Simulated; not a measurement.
# HfB2/SiC/Mg: conductance for both polarities, part 7 of 7

Wanted: the change of resistance of HfB2/SiC/Mg with the barrier's polarity. The lower electrode is HfB2 AlB2(0001), the upper one Mg hcp(0001); the barrier is SiC zinc blende(111) (whole bilayers). In the first transport cell, after relaxation, the nearest pair of electrode and barrier is Hf–C at 2.19 Å, along the normal, at the lower face and Mg–Si at 3.02 Å, at a slant, at the upper one. All share a net of side 3.15 Å, which strains the lower electrode by +0.0 %, the upper one by -1.2 % and the barrier by +1.7 %, against typed lattice constants near PBE's. The first steps treat the bulk electrodes alone.

PBE DFT, plane waves, PAW files (the session's first sound run).

So far, transmission at the Fermi level (a spin, zone mean): step 5 (the open system: T(E), polarity C face on the lower electrode, gap between the …) 5.3e-5; step 6 (conductance on a fine mesh, polarity C face on the lower electrode, gap between …) 2.3e-4; step 8 (the open system: T(E), polarity Si face on the lower electrode, gap between the …) 0.0108; step 9 (conductance on a fine mesh, polarity Si face on the lower electrode, gap …) 0.0106.

## 11. A check of the settings

This step: PBE DFT, plane waves, PAW files; ballistic transmission by layer matching between semi-infinite leads; changed: crystal.symmetry = {"detect": false}, scf.mixing.preconditioner = "kerker_dos", hamiltonian.hubbard = {"sites": [{"species": "Hf", "l": "d", "u_eff": 3.0}], "double_counting": "fll"}.

System of this step: HfB2/SiC/Mg. The cell holds 35 atoms: 6 Hf, 10 B, 4 C, 4 Si and 11 Mg. Cell: a = 3.150 Å, b = 3.150 Å, c = 70.161 Å, α = 90.0°, β = 90.0°, γ = 120.0°. Regions: left electrode, 16 atoms (6 Hf and 10 B); barrier, 8 atoms (4 C and 4 Si); right electrode, 11 atoms (11 Mg). Vacuum lies along c.

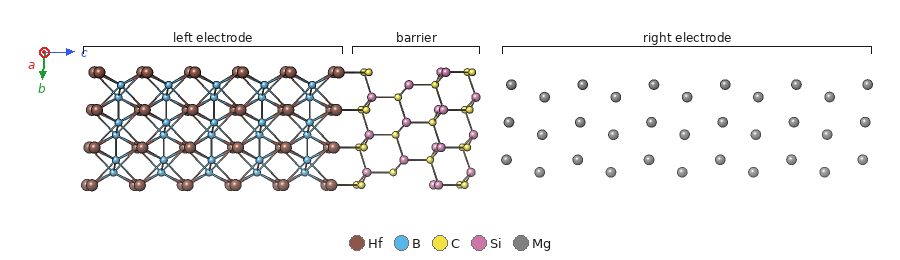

The cell of this step (hafnium brown, boron blue, carbon yellow, silicon pink, magnesium grey). 1×3×1 cells are drawn. Some periodic images of atoms are drawn too.

This run repeats an earlier one, its twin (the spectrum run, 8 atomic planes between the electrodes, C face on the lower electrode), with four settings changed (crystal.symmetry.detect, scf.mixing.preconditioner, hamiltonian.hubbard.sites, hamiltonian.hubbard.double_counting; files written aside). It is meant to test how the run responds to these settings. Where the input is shown as a difference, that is against the step before, not the twin.

input.yaml

```yaml
crystal:
  lattice:
    - [3.15, 0.0, 0.0]
    - [-1.575, 2.7279800219, 0.0]
    - [0.0, 0.0, 70.1608252226]
  atoms:
    - { symbol: Hf, position: [0.0, 0.0, 0.0997707763] }
    - { symbol: B, position: [0.33333333, 0.66666667, 0.124608573] }
    - { symbol: B, position: [0.66666667, 0.33333333, 0.124608573] }
    - { symbol: Hf, position: [0.0, 0.0, 0.1494463697] }
    - { symbol: B, position: [0.33333333, 0.66666667, 0.1742841663] }
    - { symbol: B, position: [0.66666667, 0.33333333, 0.1742841663] }
    - { symbol: Hf, position: [0.0, 0.0, 0.199121963] }
    - { symbol: B, position: [0.33333333, 0.66666667, 0.2239597597] }
    - { symbol: B, position: [0.66666667, 0.33333333, 0.2239597597] }
    - { symbol: Hf, position: [0.0, 0.0, 0.2487975564] }
    - { symbol: B, position: [0.33333333, 0.66666667, 0.273635353] }
    - { symbol: B, position: [0.66666667, 0.33333333, 0.273635353] }
    - { symbol: Hf, position: [0.0, 0.0, 0.2984731497] }
    - { symbol: B, position: [0.33333333, 0.66666667, 0.3233109464] }
    - { symbol: B, position: [0.66666667, 0.33333333, 0.3233109464] }
    - { symbol: Hf, position: [0.0, 0.0, 0.3483573185] }
    - { symbol: C, position: [0.0, 0.0, 0.3796418424] }
    - { symbol: Si, position: [0.33333333, 0.66666667, 0.3877789225] }
    - { symbol: C, position: [0.33333333, 0.66666667, 0.4152338491] }
    - { symbol: Si, position: [0.66666667, 0.33333333, 0.4238054267] }
    - { symbol: C, position: [0.66666667, 0.33333333, 0.4511183128] }
    - { symbol: Si, position: [0.0, 0.0, 0.4596877441] }
    - { symbol: C, position: [0.0, 0.0, 0.4869850895] }
    - { symbol: Si, position: [0.33333333, 0.66666667, 0.4959515044] }
    - { symbol: Mg, position: [0.66666667, 0.33333333, 0.5302532145] }
    - { symbol: Mg, position: [0.33333333, 0.66666667, 0.5673148629] }
    - { symbol: Mg, position: [0.66666667, 0.33333333, 0.6043053474] }
    - { symbol: Mg, position: [0.33333333, 0.66666667, 0.641295832] }
    - { symbol: Mg, position: [0.66666667, 0.33333333, 0.6782863165] }
    - { symbol: Mg, position: [0.33333333, 0.66666667, 0.715276801] }
    - { symbol: Mg, position: [0.66666667, 0.33333333, 0.7522672856] }
    - { symbol: Mg, position: [0.33333333, 0.66666667, 0.7892577701] }
    - { symbol: Mg, position: [0.66666667, 0.33333333, 0.8262482546] }
    - { symbol: Mg, position: [0.33333333, 0.66666667, 0.8632387391] }
    - { symbol: Mg, position: [0.66666667, 0.33333333, 0.9002292237] }
  symmetry: { detect: false }
kpoints:
  mp_grid: { grid: [12, 12, 1] }
scf:
  occupations: { method: fermi_dirac, width: 0.1 }
  max_iter: 150
  mixing: { preconditioner: kerker_dos }
hamiltonian:
  xc: pbe
  hubbard: { sites: [{ species: Hf, l: d, u_eff: 3.0 }], double_counting: fll }
output:
  transmission:
    kmesh: [12, 12]
    e_range: [-2, 3]
    de: 0.1
    leads: [[6, 9], [29, 31]]
  dos: { projected: true, e_range: [-6, 5], de: 0.05 }
  write_potential: true
  write_density: true
  volumetric_format: npy
```

Run with:

```bash
dft run input.yaml --threads 4 --pin off --max-ram 10240MiB --backend cpu --events-out ev --progress --plain --runs-dir out
```

Numbers of over 12 decimals in the logs are rounded to 6 here.

Log:

```text
Hf: projections on atomic orbitals take those of the free atom [Kr 4d10] 4f14 5s2 5p6 5d2 6s2, of charge +0.00 (hamiltonian.pseudopotentials.projection_atoms); the dataset's partial waves leave at most 4.9e-5 of an orbital's norm unspanned inside its sphere
B: projections on atomic orbitals take those of the free atom [He] 2s2 2p1, of charge +0.00 (hamiltonian.pseudopotentials.projection_atoms); the dataset's partial waves leave at most 3.0e-9 of an orbital's norm unspanned inside its sphere
C: projections on atomic orbitals take those of the free atom [He] 2s2 2p2, of charge +0.00 (hamiltonian.pseudopotentials.projection_atoms); the dataset's partial waves leave at most 3.7e-9 of an orbital's norm unspanned inside its sphere
Si: projections on atomic orbitals take those of the free atom [Ne] 3s2 3p2, of charge +0.00 (hamiltonian.pseudopotentials.projection_atoms); the dataset's partial waves leave at most 6.1e-8 of an orbital's norm unspanned inside its sphere
Mg: projections on atomic orbitals take those of the free atom [He] 2s2 2p6 3s2, of charge +0.00 (hamiltonian.pseudopotentials.projection_atoms); the dataset's partial waves leave at most 2.0e-8 of an orbital's norm unspanned inside its sphere
Engine: dft, aarch64-unknown-linux-gnu
Pseudopotentials: kind: paw
Pseudopotential: Hf, paw, valence charge 26, recommended cutoff 420 eV (normal), Hf.paw
Pseudopotential: B, paw, valence charge 3, recommended cutoff 420 eV (normal), B.paw
Pseudopotential: C, paw, valence charge 4, recommended cutoff 420 eV (normal), C.paw
Pseudopotential: Si, paw, valence charge 4, recommended cutoff 420 eV (normal), Si.paw
Pseudopotential: Mg, paw, valence charge 10, recommended cutoff 420 eV (normal), Mg.paw
Functional definition: PBE
  parameter kappa = 0.804
  parameter beta = 0.066725
  exchange = pbe_x(kappa = kappa, mu = beta*pi^2/3)
  correlation = pbe_c(beta = beta)
Crystal: 35 atoms, lattice volume = 602.902 Å³
Basis set: ecut = 420 eV, 11671 PW (Γ)
Bands: 199, of which v1, the nominal top of the filled ones, is band 164 counted from 1 (163 counted from 0)
Symmetry: 1 space group operations
k-points: 74 of 144 (time reversal used)
Non-local potential: Hf, projectors of the file, l = 0: 3, l = 1: 2, l = 2: 2, l = 3: 3
Non-local potential: B, projectors of the file, l = 0: 2, l = 1: 2, l = 2: 1
Non-local potential: C, projectors of the file, l = 0: 2, l = 1: 2, l = 2: 1
Non-local potential: Si, projectors of the file, l = 0: 2, l = 1: 2, l = 2: 2
Non-local potential: Mg, projectors of the file, l = 0: 3, l = 1: 2, l = 2: 1
PAW form: soft (Blöchl's): semilocal exchange-correlation on the pseudo side does not see the compensation charge
PAW one-centre angular grid: Hf, 590 points (default); XC on 64 Gauss nodes
[...]
SCF iter  36: F=-120591.607732 eV  HF=-120591.607732 eV  |F-HF|=3.94e-7  |Δ(HF+E_count)|=   8.63e-7  Δρ=5.53e-7  dr2=4.71e-8  ethr=3.05e-11  ⟨swp⟩=26.9  Hψ=88509  notcnv=0
iter 37 met the thresholds in force, and the SCF goes on: an eigenvalue changes by 89.09 meV, over its tolerance of 10.00 meV (output.eigenvalues, Limitations)
SCF iter  37: F=-120591.607732 eV  HF=-120591.607732 eV  |F-HF|=1.12e-7  |Δ(HF+E_count)|=   3.13e-7  Δρ=3.13e-7  dr2=1.61e-8  ethr=1.43e-11  ⟨swp⟩=3.3  Hψ=43282  notcnv=0
SCF iter  38: F=-120591.607732 eV  HF=-120591.607732 eV  |F-HF|=6.11e-8  |Δ(HF+E_count)|=   5.29e-8  Δρ=2.50e-7  dr2=1.39e-8  ethr=4.92e-12  ⟨swp⟩=2.9  Hψ=37530  notcnv=0
SCF 1 converged in 38 iterations: F = -120591.607732 eV  dr2 = 1.39e-8
[...]
WARN: The input density's exchange-correlation potential varies sharply where the density is thin. Do not read a vacuum level from v_tot or v_xc, or from such a field of the output density. On a cell that repeats whose density bears no net charge and no dipole along the vacuum's axis use v_es (v_loc + v_h of the components); under efield.dipole_correction with no amplitude use v_es + v_field, which holds any external [...]
SCF converged after 38 iterations
an eigenvalue changed by more than its tolerance at an iteration that met the thresholds in force, so the SCF went on 2 times: the last check was not made
the last check of whether an eigenvalue changes by more than its tolerance under the output density was not made (no_room)
Free energy (F): -120591.607732 eV
Harris-Foulkes:  -120591.607732 eV  (|F-HF|=6.11e-8)
Internal energy: -120591.302974 eV  (E = F + TS)
E sigma→0 (E₀):  -120591.455353 eV
Entropy (-TS):   -0.304758 eV (-8.707 meV/atom)
Fermi energy:    9.087768 eV
--- Per-component energies (eV) ---
  E_band       = -4991.031571
  E_kinetic    = 4402.034997
  E_local      = -906938.454212  (includes V_loc(G=0)·N_el)
  E_nonlocal   = -6094.991754
  E_hartree    = 449149.905070
  E_xc         = -2864.012859
  E_vxc        = -2830.519259  (∫ρ·V_xc dr)
  E_hubbard    = 18.330601  (on-site DFT+U / exact-exchange correction)
  E_vhub       = 10.565524  (the Hubbard potential's part of the band-sum identity)
  E_paw        = -48018.224896  (= ΣΔE_a)
  E_vpaw       = 8160.609947  (= ΣTr[D̂ρ^β])
  E_aug_tail   = -0.000026  (compensation charges beyond the density's cutoff)
  E_ewald      = 389754.110104
  E_smearing   = -0.304758  (= −TS)
  E_closure    = -0.000000  (closes the sum)
  Σ components = -120591.607732   (vs F -120591.607732, Δ=0.00e0)
--- Band table (eV; the first three rows and the last of 74) ---
  k-point 0: bands = [... 160 lower, 8.0327, 8.6715, 8.7908, 9.5570, 9.5776, 9.5940, 9.5940, 10.0107, ... 31 higher]
  k-point 1: bands = [... 160 lower, 8.0205, 8.6897, 8.7790, 9.2798, 9.5285, 9.6603, 9.6691, 10.0001, ... 31 higher]
  k-point 2: bands = [... 160 lower, 8.1461, 8.3175, 8.4246, 8.5384, 8.9342, 9.0996, 9.5841, 9.9947, ... 31 higher]
  k-point 73: bands = [... 160 lower, 7.7281, 7.8256, 8.0767, 8.4061, 8.8365, 8.9634, 9.2638, 9.4377, ... 31 higher]
Occupation matrices written to <dir>
Error: transmission: the Hubbard projectors reach 11.5 Å along the current, further than the layers of crystal 0 that repeat its middle period. If it is a lead, lay that much of it and a period more on either side. If it is a film or a barrier, name the leads in `output.transmission.leads`
```

Run time: 24 min. Hardware: 4 threads of Arm Neoverse V1, shared host; peak memory 9.2 GiB.

The run ended with an error after its SCF cycle had converged; no result of it is taken.

The program's message: “Error: transmission: the Hubbard projectors reach 11.5 Å along the current, further than the layers of crystal 0 that repeat its middle period. If it is a lead, lay that much of it and a period more o …”

## 12. Summary of results

* conductance, C face on the lower electrode: 2.6e11 S/m²
* conductance, Si face on the lower electrode: 1.0e13 S/m²

What this shows: The two polarities differ in conductance by a factor of 39, the better conductor being «Si face on the lower electrode», by more than the error estimates. The ratio includes whatever the relaxation rebuilt at the faces. The polarity here is that of growth: the two cells are two junctions, and whether a field could switch one into the other isn't tested. The distance between the electrodes differs too: it is 12.76 against 13.16 Å. The program's largest error estimate on these conductances is 175 %, from the leads' potential steps, in the run that gave 2.6e11 S/m², so that value may be off by a large factor, and what is derived from it shares the doubt. In 2 of these 2 runs a lead's potential steps by more than 25 meV, which the program flags as too much. No spin-orbit coupling, phonons, disorder or image charges enter; the interfaces are ordered, one cell wide and lattice-matched by strain. Semilocal gaps are too small, which can bring a band edge of the barrier nearer to the Fermi level than it is.

[Logs are printed without paths, hosts, clocks, repeated set-up lines and the standing remarks that a program may print on its own settings, such as how far it seeks lower states.]

[Hosts, paths, dates, database ids (printed as entryN), source tags and the programs' standing remarks are cut or masked in the printed files.]
